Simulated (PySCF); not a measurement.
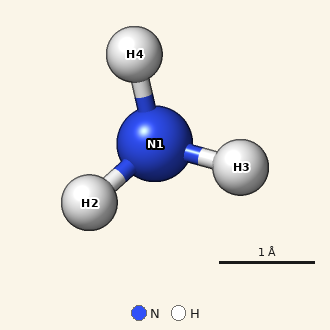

The structure as given in the input (ball-and-stick view, seen on its broad side; atoms are numbered from 1 in the order of the input). Bond lengths as drawn: H–N 1.01 Å.

# Run report: NH3, geometry relaxation

System: NH3, SMILES N.
Method: CCSD/6-311G*, RHF, sfX2C (PySCF 2.14.0).

The geometry comes from this level: GFN2-xTB. Figures and captions count atoms from 1; the log counts them from 0 in places.

The program's output
```
converged SCF energy = -56.2281140953224
E(CCSD) = -56.42261909456059  E_corr = -0.1945049992382361

#|     Arguments passed to driver run_optimizer():      |#
convergence_set           GAU_TIGHT
customengine              <pyscf.geomopt.geometric_solver.PySCFEngine object>
maxiter                   100
----------------------------------------------------------
Custom engine selected.
Bonds will be generated from interatomic distances less than 1.20 times sum of covalent radii
12 internal coordinates being used (instead of 12 Cartesians)
Internal coordinate system (atoms numbered from 1):
Distance 1-2
Distance 1-3
Distance 1-4
Angle 2-1-3
Angle 2-1-4
Angle 3-1-4
Translation-X 1-4
Translation-Y 1-4
Translation-Z 1-4
Rotation-A 1-4
Rotation-B 1-4
Rotation-C 1-4
<class 'geometric.internal.Distance'> : 3
<class 'geometric.internal.Angle'> : 3
<class 'geometric.internal.TranslationX'> : 1
<class 'geometric.internal.TranslationY'> : 1
<class 'geometric.internal.TranslationZ'> : 1
<class 'geometric.internal.RotationA'> : 1
<class 'geometric.internal.RotationB'> : 1
<class 'geometric.internal.RotationC'> : 1
> ===== Optimization Info: ====
> Job type: Energy minimization
> Maximum number of optimization cycles: 100
> Initial / maximum trust radius (Angstrom): 0.100 / 0.300
> Convergence Criteria:
> Will converge when all 5 criteria are reached:
>  |Delta-E| < 1.00e-06
>  RMS-Grad  < 1.00e-05
>  Max-Grad  < 1.50e-05
>  RMS-Disp  < 4.00e-05
>  Max-Disp  < 6.00e-05
> === End Optimization Info ===

Geometry optimization cycle 1
Cartesian coordinates (Angstrom)
 Atom        New coordinates             dX        dY        dZ
   N   0.000000   0.000000   0.000000    0.000000  0.000000  0.000000
   H   1.012578   0.000000   0.000000    0.000000  0.000000  0.000000
   H  -0.308374   0.000000   0.964443    0.000000  0.000000 -0.000000
   H  -0.307697  -0.867701  -0.421743    0.000000  0.000000  0.000000

WARN: Mole.unit (angstrom) is changed to Bohr

converged SCF energy = -56.22811409524
E(CCSD_Scanner) = -56.42261908366716  E_corr = -0.1945049884271633
--------------- CCSD_Scanner gradients ---------------
         x                y                z
0 N     0.0010719806    -0.0022357324     0.0015488147
1 H     0.0004212710     0.0009998076    -0.0006876744
2 H    -0.0007655819     0.0010237951     0.0001736957
3 H    -0.0007276698     0.0002121296    -0.0010348360
----------------------------------------------
cycle 1: E = -56.4226190837  dE = -56.4226  norm(grad) = 0.00367509
Step    0 : Gradient = 1.838e-03/2.923e-03 (rms/max) Energy = -56.4226190837
Hessian Eigenvalues: 5.00000e-02 5.00000e-02 5.00000e-02 ... 4.55325e-01 4.55436e-01 4.55492e-01

Geometry optimization cycle 2
Cartesian coordinates (Angstrom)
 Atom        New coordinates             dX        dY        dZ
   N  -0.003206   0.006918  -0.004477   -0.003206  0.006918 -0.004477
   H   1.008800  -0.003835   0.002596   -0.003778 -0.003835  0.002596
   H  -0.304769  -0.003913   0.961572    0.003605 -0.003913 -0.002871
   H  -0.304318  -0.866871  -0.416990    0.003380  0.000830  0.004753
converged SCF energy = -56.2282045516043
E(CCSD_Scanner) = -56.42266566310882  E_corr = -0.194461111504573
--------------- CCSD_Scanner gradients ---------------
         x                y                z
0 N     0.0004155580    -0.0009006548     0.0005772363
1 H    -0.0008637623     0.0000647688    -0.0000397143
2 H     0.0002271449     0.0000641356    -0.0008413354
3 H     0.0002210594     0.0007717505     0.0003038134
----------------------------------------------
cycle 2: E = -56.4226656631  dE = -4.65794e-05  norm(grad) = 0.00188925
Step    1 : Displace = 6.804e-03/8.842e-03 (rms/max) Trust = 1.000e-01 (=) Grad = 9.446e-04/1.148e-03 (rms/max) E (change) = -56.4226656631 (-4.658e-05) Quality = 1.027
Hessian Eigenvalues: 5.00000e-02 5.00000e-02 5.00000e-02 ... 4.55358e-01 4.55464e-01 5.15810e-01

Geometry optimization cycle 3
Cartesian coordinates (Angstrom)
 Atom        New coordinates             dX        dY        dZ
   N  -0.003669   0.007923  -0.005118   -0.000462  0.001005 -0.000641
   H   1.009319  -0.004053   0.002736    0.000519 -0.000218  0.000140
   H  -0.304797  -0.004128   0.962111   -0.000028 -0.000215  0.000539
   H  -0.304347  -0.867443  -0.417028   -0.000029 -0.000572 -0.000038
converged SCF energy = -56.2281371137419
E(CCSD_Scanner) = -56.42266863792965  E_corr = -0.1945315241877725
--------------- CCSD_Scanner gradients ---------------
         x                y                z
0 N     0.0000415628    -0.0000967416     0.0000525689
1 H    -0.0000969692     0.0000049624     0.0000001421
2 H     0.0000286793     0.0000036874    -0.0000912780
3 H     0.0000267271     0.0000880917     0.0000385670
----------------------------------------------
cycle 3: E = -56.4226686379  dE = -2.97482e-06  norm(grad) = 0.00020593
Step    2 : Displace = 8.119e-04/1.278e-03 (rms/max) Trust = 1.414e-01 (+) Grad = 1.030e-04/1.177e-04 (rms/max) E (change) = -56.4226686379 (-2.975e-06) Quality = 1.097
Hessian Eigenvalues: 5.00000e-02 5.00000e-02 5.00000e-02 ... 4.55369e-01 4.55466e-01 4.68956e-01

Geometry optimization cycle 4
Cartesian coordinates (Angstrom)
 Atom        New coordinates             dX        dY        dZ
   N  -0.003712   0.008022  -0.005172   -0.000043  0.000099 -0.000054
   H   1.009397  -0.004069   0.002734    0.000077 -0.000016 -0.000002
   H  -0.304819  -0.004139   0.962188   -0.000022 -0.000011  0.000077
   H  -0.304359  -0.867515  -0.417050   -0.000012 -0.000072 -0.000022
converged SCF energy = -56.2281284749307
E(CCSD_Scanner) = -56.42266867925309  E_corr = -0.1945402043223464
--------------- CCSD_Scanner gradients ---------------
         x                y                z
0 N    -0.0000001126    -0.0000001864    -0.0000005422
1 H    -0.0000000374    -0.0000001676     0.0000000045
2 H    -0.0000000663    -0.0000000755     0.0000002612
3 H     0.0000002162     0.0000004294     0.0000002766
----------------------------------------------
cycle 4: E = -56.4226686793  dE = -4.13234e-08  norm(grad) = 8.69989e-07
Step    3 : Displace = 9.093e-05/1.202e-04 (rms/max) Trust = 2.000e-01 (+) Grad = 4.350e-07/5.843e-07 (rms/max) E (change) = -56.4226686793 (-4.132e-08) Quality = 1.183
Hessian Eigenvalues: 4.99999e-02 5.00000e-02 5.00000e-02 ... 4.55138e-01 4.55444e-01 4.68046e-01

Geometry optimization cycle 5
Cartesian coordinates (Angstrom)
 Atom        New coordinates             dX        dY        dZ
   N  -0.003712   0.008021  -0.005171   -0.000000 -0.000001  0.000000
   H   1.009397  -0.004067   0.002734   -0.000000  0.000002  0.000000
   H  -0.304820  -0.004140   0.962188   -0.000000 -0.000000 -0.000000
   H  -0.304359  -0.867515  -0.417051    0.000000 -0.000001 -0.000001
converged SCF energy = -56.2281284717666
E(CCSD_Scanner) = -56.42266866847161  E_corr = -0.1945401967050476
--------------- CCSD_Scanner gradients ---------------
         x                y                z
0 N     0.0000004556    -0.0000009403     0.0000005729
1 H    -0.0000003759     0.0000001902    -0.0000001012
2 H    -0.0000000214     0.0000002873    -0.0000004140
3 H    -0.0000000583     0.0000004628    -0.0000000578
----------------------------------------------
cycle 5: E = -56.4226686685  dE = 1.07815e-08  norm(grad) = 1.44327e-06
```

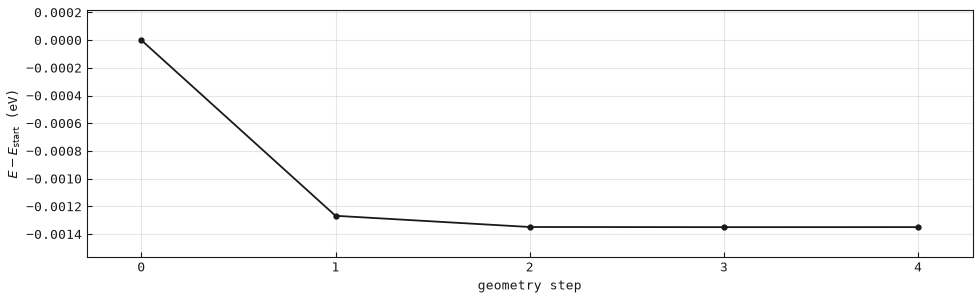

Progress of the relaxation, step by step (steps are counted from 0). Over 4 geometry steps the energy falls by 0.001 eV. Largest force component: 0.11 eV/Å at the start, under 0.0001 eV/Å at the end. The atom that moves furthest after the best rigid fit is N1 (0.010 Å). By element the largest moves are N 0.010 Å, H 0.006 Å. (Atoms are counted from 1 in the order of the input.)

```
Step    4 : Displace = 6.969e-07/9.266e-07 (rms/max) Trust = 2.828e-01 (+) Grad = 7.216e-07/1.192e-06 (rms/max) E (change) = -56.4226686685 (+1.078e-08) Quality = -12896.777
Hessian Eigenvalues: 4.99999e-02 5.00000e-02 5.00000e-02 ... 4.55138e-01 4.55444e-01 4.68046e-01
Converged! =D

converged: True
N          -0.00371161        0.00802098       -0.00517120
H           1.00939690       -0.00406701        0.00273410
H          -0.30481954       -0.00413950        0.96218794
H          -0.30435913       -0.86751548       -0.41705051
converged SCF energy = -56.2281284717661
E(CCSD) = -56.42266865715831  E_corr = -0.1945401853922524
E(CCSD) = -56.422668657
Dipole moment(X, Y, Z, Debye):  0.67830, -1.48370,  0.92899
 ** Mulliken pop  **
pop of  0 N 1s            1.10169
pop of  0 N 2s            0.89317
pop of  0 N 3s            0.86437
pop of  0 N 4s            0.85799
pop of  0 N 2px           0.22720
pop of  0 N 2py           0.27257
pop of  0 N 2pz           0.23770
pop of  0 N 3px           0.60386
pop of  0 N 3py           0.65898
pop of  0 N 3pz           0.61662
pop of  0 N 4px           0.45814
pop of  0 N 4py           0.67636
pop of  0 N 4pz           0.50863
pop of  0 N 3dxy          0.00213
pop of  0 N 3dyz          0.00357
pop of  0 N 3dz^2         0.01356
pop of  0 N 3dxz          0.00186
pop of  0 N 3dx2-y2       0.01373
pop of  1 H 1s            0.27302
pop of  1 H 2s            0.33447
pop of  1 H 3s            0.05514
pop of  2 H 1s            0.27302
pop of  2 H 2s            0.33447
pop of  2 H 3s            0.05514
pop of  3 H 1s            0.27302
pop of  3 H 2s            0.33447
pop of  3 H 3s            0.05514
 ** Mulliken atomic charges  **
charge of    0N =     -1.01211
charge of    1H =      0.33737
charge of    2H =      0.33737
charge of    3H =      0.33737
```

Trajectory as extended XYZ (Å, eV, eV/Å), 5 frames, from step=0 to step=4
```
4
Properties=species:S:1:pos:R:3:forces:R:3 step=0 energy=-1535.33768
N     0.0000    0.0000    0.0000   -0.0551   0.1150  -0.0796
H     1.0126    0.0000    0.0000   -0.0217  -0.0514   0.0354
H    -0.3084    0.0000    0.9644    0.0394  -0.0526  -0.0089
H    -0.3077   -0.8677   -0.4217    0.0374  -0.0109   0.0532
4
Properties=species:S:1:pos:R:3:forces:R:3 step=1 energy=-1535.33895
N    -0.0032    0.0069   -0.0045   -0.0214   0.0463  -0.0297
H     1.0088   -0.0038    0.0026    0.0444  -0.0033   0.0020
H    -0.3048   -0.0039    0.9616   -0.0117  -0.0033   0.0433
H    -0.3043   -0.8669   -0.4170   -0.0114  -0.0397  -0.0156
4
Properties=species:S:1:pos:R:3:forces:R:3 step=2 energy=-1535.33903
N    -0.0037    0.0079   -0.0051   -0.0021   0.0050  -0.0027
H     1.0093   -0.0041    0.0027    0.0050  -0.0003   0.0000
H    -0.3048   -0.0041    0.9621   -0.0015  -0.0002   0.0047
H    -0.3043   -0.8674   -0.4170   -0.0014  -0.0045  -0.0020
4
Properties=species:S:1:pos:R:3:forces:R:3 step=3 energy=-1535.33903
N    -0.0037    0.0080   -0.0052    0.0000   0.0000   0.0000
H     1.0094   -0.0041    0.0027    0.0000   0.0000   0.0000
H    -0.3048   -0.0041    0.9622    0.0000   0.0000   0.0000
H    -0.3044   -0.8675   -0.4170    0.0000   0.0000   0.0000
4
Properties=species:S:1:pos:R:3:forces:R:3 step=4 energy=-1535.33903
N    -0.0037    0.0080   -0.0052    0.0000   0.0000   0.0000
H     1.0094   -0.0041    0.0027    0.0000   0.0000   0.0000
H    -0.3048   -0.0041    0.9622    0.0000   0.0000   0.0000
H    -0.3044   -0.8675   -0.4171    0.0000   0.0000   0.0000
```

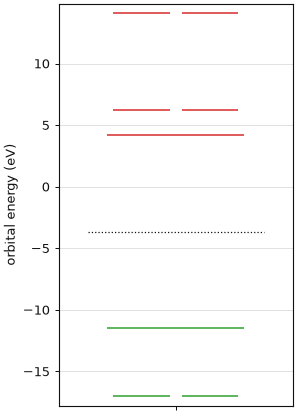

Orbital energies near the frontier (SCF reference); the dotted line parts filled from empty levels, and levels within 0.02 eV of each other stand side by side. Highest filled −11.50 eV, lowest empty 4.21 eV, 15.71 eV apart.

This output came from the following input.

Input file (calc.py)
```python
# N
from pyscf import gto, scf, cc
from pyscf.geomopt.geometric_solver import kernel as optimise

system = gto.M(
    atom='''
N
H 1 1.012578
H 1 1.012544 2 107.73131
H 1 1.012645 3 107.70714 2 115.91019
''',
    verbose=3,
    max_memory=1860,
    basis='6-311g*',
    spin=0,
)

hf = scf.RHF(system)
hf = hf.sfx2c1e()
hf.init_guess = 'mod_huckel'
hf.kernel()
mycc = cc.CCSD(hf, frozen=1)
mycc.kernel()
converged, mol_eq = optimise(mycc, maxsteps=100, convergence_set='GAU_TIGHT')
print('converged:', converged)
print(mol_eq.tostring())

hf.reset(mol_eq)
system = mol_eq
hf.kernel()
mycc = cc.CCSD(hf, frozen=1)
mycc.kernel()
e_final = mycc.e_tot
print('E(%s) = %.9f' % ('CCSD', e_final))
dip = hf.dip_moment()
pop, q = hf.mulliken_pop()
```

Command:
```bash
OMP_NUM_THREADS=1 python calc.py
```

Results in brief

| quantity | value |
| --- | --- |
| outcome | converged |
| total energy | −56.422669 hartree |
| SCF energy | −56.228128 hartree |
| correlation energy | −0.194540 hartree |
| basis functions | 27 |
| T1 diagnostic | 0.006 |
| HOMO of the SCF reference | −11.50 eV |
| LUMO of the SCF reference | 4.21 eV |
| hardware | 1 thread of Arm Neoverse V1, 24 GiB of memory available, shared host |
| wall time | 3.9 s |
| peak memory | 0.14 GiB |

Remarks

Settings noted for this run: tied set to false; guess set to mod_huckel (from minao).
